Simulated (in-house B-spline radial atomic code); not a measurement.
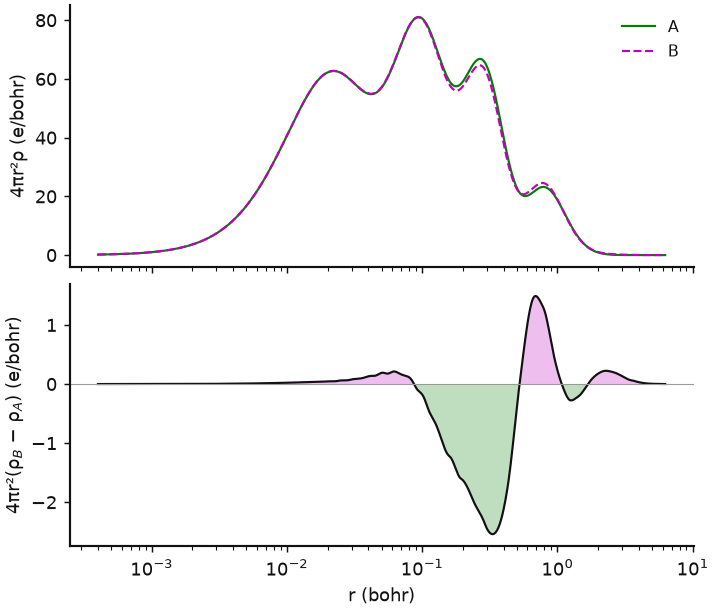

The Sn⁵⁺ ion was computed in two configurations: [Ar] 3d9 4s2 4p6 4d9 4f1 (high spin); [Kr] 4d9 (high spin). The calculation used an in-house B-spline radial code at this level: non-relativistic LDA (Slater, VWN5), spin-polarised, spherical fractional occupations, point nucleus, basis-set limit.

The plot shows both radial densities and the radial density of run B less that of run A; on the logarithmic r axis, areas aren't charges.

> Assign A and B and describe the change of the density.

A is [Kr] 4d9 (high spin); B is [Ar] 3d9 4s2 4p6 4d9 4f1 (high spin). B holds 0.79 electrons more than A where the difference is positive (most at r = 0.69 bohr) and 0.79 electrons fewer where it is negative (most at r = 0.33 bohr), with no net change. The energy of B less that of A is 528.4 eV.

Timing: of two timed runs behind this, the shorter needed 0.17 s of wall time and the longer 0.35 s, on one thread (processor not recorded).
